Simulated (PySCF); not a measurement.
**EPR calculation of C2H6O2Si**

The run: EPR calculation of C2H6O2Si, multiplicity 3, SMILES CO[Si]OC. Method and program: UKS BHandHLYP, IGLO-III on C O Si, pcH-1 on H, non-relativistic, mean-field spin-orbit, GIAO (PySCF 2.14.0).

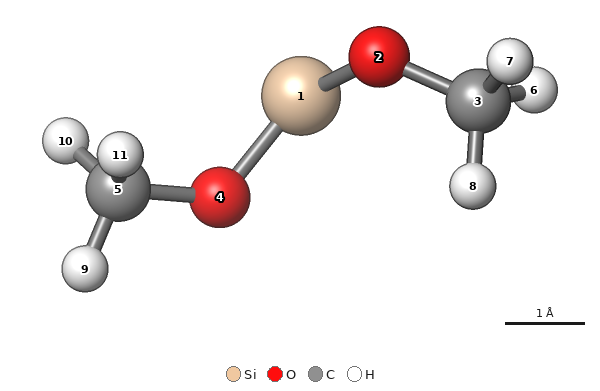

**Figure 1.** The input geometry (ball-and-stick view, seen at a tilt; atoms are numbered from 1 in the order of the input).

**Input file**
```
{"job": {"kind": "epr", "xc": "BHandHLYP"}, "charge": 0, "multiplicity": 3}
Si    -0.386715    -0.228950     1.133581
O     -1.014833    -1.045534    -0.187010
C     -0.439310    -2.199802    -0.755783
O      0.796969     0.926426     0.871622
C      0.542457     2.276680     0.557879
H     -0.419153    -3.042127    -0.043682
H     -1.054092    -2.492436    -1.620465
H      0.591457    -2.015649    -1.104316
H      1.511777     2.779768     0.420471
H     -0.002127     2.791023     1.367860
H     -0.041667     2.378988    -0.372562
```

The first line tells a small driver script what to run in PySCF; the rest is the geometry in Å.

Command:
```bash
OMP_NUM_THREADS=1 python <driver script> task.json out
```

**What the program printed**
```
UKS, coarse grid
  cycle   1  E = -519.55112321  |g| = 5.65e-01
  cycle   2  E = -519.47775150  |g| = 7.43e-01
  cycle   3  E = -519.67408464  |g| = 4.83e-02
  cycle   4  E = -519.67558148  |g| = 1.40e-02
  cycle   5  E = -519.67578016  |g| = 6.05e-03
  cycle   6  E = -519.67582330  |g| = 2.49e-03
  cycle   7  E = -519.67583658  |g| = 9.45e-04
  cycle   8  E = -519.67583799  |g| = 3.63e-04
UKS, final grid
  cycle   1  E = -519.67586594  |g| = 2.40e-04
  cycle   2  E = -519.67586599  |g| = 2.49e-04
  cycle   3  E = -519.67586602  |g| = 7.99e-05
  cycle   4  E = -519.67586603  |g| = 3.89e-05
  cycle   5  E = -519.67586603  |g| = 1.17e-05
E = -519.67586603 Eh   <S^2> = 2.0042 (exact 2.0000)
g shifts (ppm)      1          2          3
  rmc          -180       -180       -180
  gc             51         22         46
  oz_so       -2786      -1400         29
  total       -2916      -1558       -106
hyperfine (MHz)  atom isotope    a_iso     a_fc   dipolar eigenvalues
    0  29Si    -810.01    -811.42    -85.20      9.28     75.92
    1   17O     -49.77     -49.73    -22.67      8.57     14.10
    2   13C      21.37      21.37     -1.74     -1.58      3.33
    3   17O     -49.88     -49.84    -22.64      8.52     14.12
    4   13C      21.27      21.27     -1.74     -1.58      3.33
    5    1H      -0.20      -0.20     -3.05     -1.56      4.61
    6    1H       4.01       4.01     -2.09     -1.20      3.29
    7    1H      -0.52      -0.52     -2.69     -1.37      4.06
    8    1H       3.96       3.96     -2.09     -1.21      3.29
    9    1H      -0.15      -0.16     -3.04     -1.57      4.60
   10    1H      -0.51      -0.51     -2.69     -1.37      4.06
zero-field splitting (cm-1)  D = -0.1436  E = -0.0016  (spin-spin -0.2246, spin-orbit -0.0850)
```

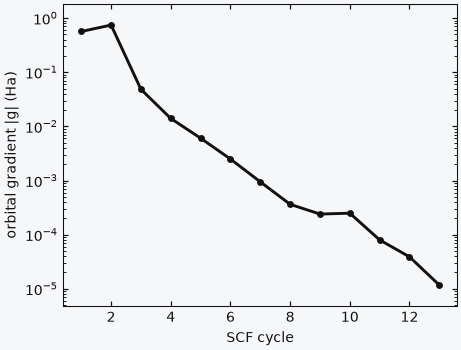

**Figure 2.** Convergence of the self-consistent field: orbital gradient |g| against the SCF cycle. All cycles printed in the log are drawn one after another.

**Results in brief**

| quantity | value |
| --- | --- |
| outcome | converged |
| total energy | −519.675866 hartree |
| ⟨S²⟩ | 2.004 |
| isotropic g | 2.0008 |
| hardware | 1 CPU thread, shared host |
| wall time | 47 s |
| peak memory | 0.93 GiB |

Hardware used: one thread of Intel Xeon Platinum 8488C. The machine was shared with other jobs.
